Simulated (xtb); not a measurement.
**C2H9NSi2 (SMILES C=C[SiH2][SiH2]N) at GFN2-xTB**

Wanted: a geometry optimisation of C2H9NSi2. 

The calculation is run with xtb 6.7.1.

4 further runs of the same task are left out: 4 set aside as unsound or not needed.

## (1) The molecule

The species is C2H9NSi2 (14 atoms), meant as a singlet with charge 0. SMILES: `C=C[SiH2][SiH2]N`. All atoms were displaced at random from a relaxed shape. The run starts from this shape.

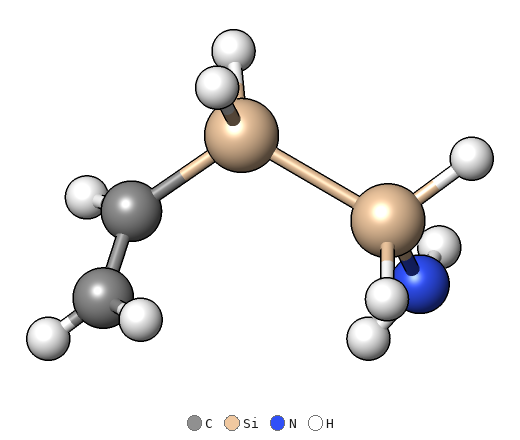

The structure, seen from a chosen angle (carbon grey, silicon light orange, nitrogen blue, hydrogen white).

## (2) A geometry optimisation at GFN2-xTB

Contents of input.xyz:

```xyz
14

C     -1.78125000     0.74887000     1.38969000
C     -0.59456000     1.31441000     1.04933000
Si     1.00580000     0.41972000     0.72354000
Si     0.85955000    -1.33940000    -0.73641000
N      0.21127000    -0.96251000    -2.26731000
H     -1.76504000    -0.37861000     1.74630000
H     -2.61412000     1.17655000     1.54805000
H     -0.73838000     2.35862000     0.84013000
H      1.92177000     1.58622000     0.35546000
H      1.50466000    -0.03431000     2.06335000
H      2.11214000    -1.78779000    -1.19566000
H     -0.03993000    -2.42494000    -0.24681000
H     -0.77346000    -0.53031000    -2.29760000
H      0.72162000    -0.29549000    -3.00131000
```

Command:

```bash
$ xtb input.xyz --gfn2 --chrg 0 --opt normal > run.log 2> xtb.err
```

Output:

```text
* xtb version 6.7.1
[...]
          :  # basis functions                  41          :
[...]
          :  # electrons                        30          :
[...]
          :  Hamiltonian                  GFN2-xTB          :
[...]
          :  net charge                          0          :
          :  unpaired electrons                  0          :
[...]
   *** convergence criteria satisfied after 13 iterations ***
[...]
   *** GEOMETRY OPTIMIZATION CONVERGED AFTER 8 ITERATIONS ***
[...]
   *** convergence criteria satisfied after 3 iterations ***
[...]
         ::                     SUMMARY                     ::
         :::::::::::::::::::::::::::::::::::::::::::::::::::::
         :: total energy             -15.203953266005 Eh    ::
         :: gradient norm              0.000943829594 Eh/a0 ::
         :: HOMO-LUMO gap              3.337670605098 eV    ::
         ::.................................................::
         :: SCC energy               -15.416913588271 Eh    ::
         :: -> isotropic ES            0.031858567255 Eh    ::
         :: -> anisotropic ES          0.005190626707 Eh    ::
         :: -> anisotropic XC          0.011102634599 Eh    ::
         :: -> dispersion             -0.009426780906 Eh    ::
         :: repulsion energy           0.212960322266 Eh    ::
         :: add. restraining           0.000000000000 Eh    ::
         :: total charge              -0.000000000000 e     ::
         :::::::::::::::::::::::::::::::::::::::::::::::::::::
[...]
        15        2.0000           -0.3499168              -9.5217 (HOMO)
        16                         -0.2272596              -6.1840 (LUMO)
[...]
     #   Z          covCN         q      C6AA      α(0)
     1   6 C        2.850    -0.082    30.049     8.984
     2   6 C        2.782    -0.141    31.602     9.208
     3  14 Si       3.665     0.365   100.779    19.240
     4  14 Si       3.595     0.398   100.728    19.281
     5   7 N        2.541    -0.422    31.021     8.272
     6   1 H        0.926     0.020     2.731     2.584
     7   1 H        0.926     0.026     2.644     2.543
     8   1 H        0.925     0.020     2.732     2.585
     9   1 H        0.915    -0.119     6.294     3.924
    10   1 H        0.916    -0.118     6.223     3.902
    11   1 H        0.917    -0.119     6.296     3.925
    12   1 H        0.917    -0.112     6.011     3.835
    13   1 H        0.861     0.141     1.462     1.894
    14   1 H        0.861     0.143     1.452     1.888
[...]
     #   Z sym  total        # sym  WBO       # sym  WBO       # sym  WBO
 ---------------------------------------------------------------------------
     1   6 C    3.992 --     2 C    1.996     6 H    0.981     7 H    0.974
     2   6 C    3.963 --     1 C    1.996     8 H    0.976     3 Si   0.907
     3  14 Si   3.643 --     2 C    0.907    10 H    0.893     9 H    0.891
                             4 Si   0.809
     4  14 Si   3.835 --     5 N    1.135    11 H    0.888    12 H    0.886
                             3 Si   0.809
     5   7 N    3.171 --     4 Si   1.135    13 H    0.972    14 H    0.972
     6   1 H    1.000 --     1 C    0.981
     7   1 H    0.999 --     1 C    0.974
     8   1 H    0.999 --     2 C    0.976
     9   1 H    0.986 --     3 Si   0.891
    10   1 H    0.986 --     3 Si   0.893
    11   1 H    0.985 --     4 Si   0.888
[...]
molecular dipole:
                 x           y           z       tot (Debye)
 q only:        0.161       0.060      -0.182
   full:       -0.167       0.329      -0.234       1.111
molecular quadrupole (traceless):
[...]
          | TOTAL ENERGY              -15.203953266005 Eh   |
          | GRADIENT NORM               0.000943829594 Eh/α |
          | HOMO-LUMO GAP               3.337670605098 eV   |
           -------------------------------------------------
[...]
```

Standard error:

```text
normal termination of xtb
```

It took 0.41 s on 1 thread of Intel Xeon at 2.50GHz (Skylake/Cascade Lake), shared host.

Steps, from the record of the run:

```tsv
step	energy from the first frame kept (eV)
0	0.0000
1	-0.9058
2	-1.0241
3	-1.0382
4	-1.0432
5	-1.0445
6	-1.0448
7	-1.0449
```

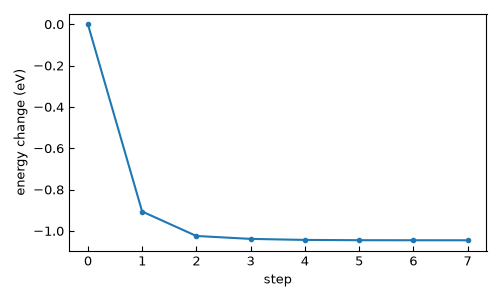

Energy along the run.

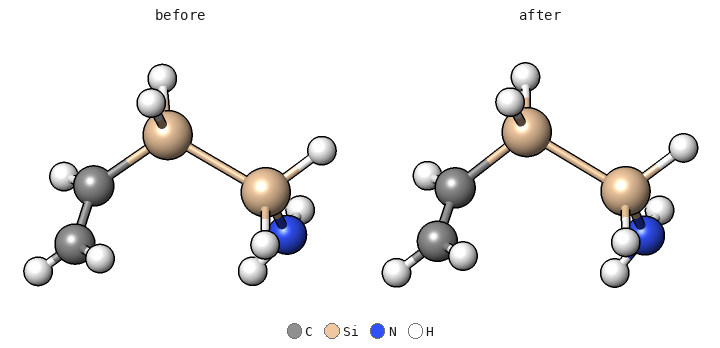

Before and after, at one scale.

After the run. Bond lengths: C1–C2 1.324 Å, C2–Si3 1.891 Å, Si3–Si4 2.321 Å, Si4–N5 1.731 Å, C1–H6 1.079 Å, C1–H7 1.081 Å, C2–H8 1.084 Å, Si3–H9 1.475 Å, Si3–H10 1.471 Å, Si4–H11 1.467 Å, Si4–H12 1.468 Å, N5–H13 1.008 Å, N5–H14 1.008 Å. Some angles: C1–C2–Si3 123.8°, C2–Si3–Si4 110.8°, Si3–Si4–N5 116.2°, C1–C2–H8 118.0°, Si3–C2–H8 118.2°, C2–C1–H6 121.6°, C2–C1–H7 122.9°, C2–Si3–H9 105.3°, C2–Si3–H10 107.3°, Si4–Si3–H9 114.5°.

## (3) What came out

Level: GFN2-xTB.

```
                      quantity          value
       total energy at the end   -15.20395 Eh
                 dipole moment         1.11 D
                   HOMO energy       -9.52 eV
                   LUMO energy       -6.18 eV
                 HOMO–LUMO gap        3.34 eV
             dispersion energy  -24.75 kJ/mol
mean polarisability (D4 model)     92.1 bohr³
```

What this shows: At the final geometry: Bond lengths: C1–C2 1.324 Å, C2–Si3 1.891 Å, Si3–Si4 2.321 Å, Si4–N5 1.731 Å, C1–H6 1.079 Å, C1–H7 1.081 Å, C2–H8 1.084 Å, Si3–H9 1.475 Å, Si3–H10 1.471 Å, Si4–H11 1.467 Å, Si4–H12 1.468 Å, N5–H13 1.008 Å, N5–H14 1.008 Å. Some angles: C1–C2–Si3 123.8°, C2–Si3–Si4 110.8°, Si3–Si4–N5 116.2°, C1–C2–H8 118.0°, Si3–C2–H8 118.2°, C2–C1–H6 121.6°, C2–C1–H7 122.9°, C2–Si3–H9 105.3°, C2–Si3–H10 107.3°, Si4–Si3–H9 114.5°. The optimisation took 8 steps and changed the energy by -1.045 eV. Mulliken charges run from -0.42 on N5 to +0.40 on Si4.
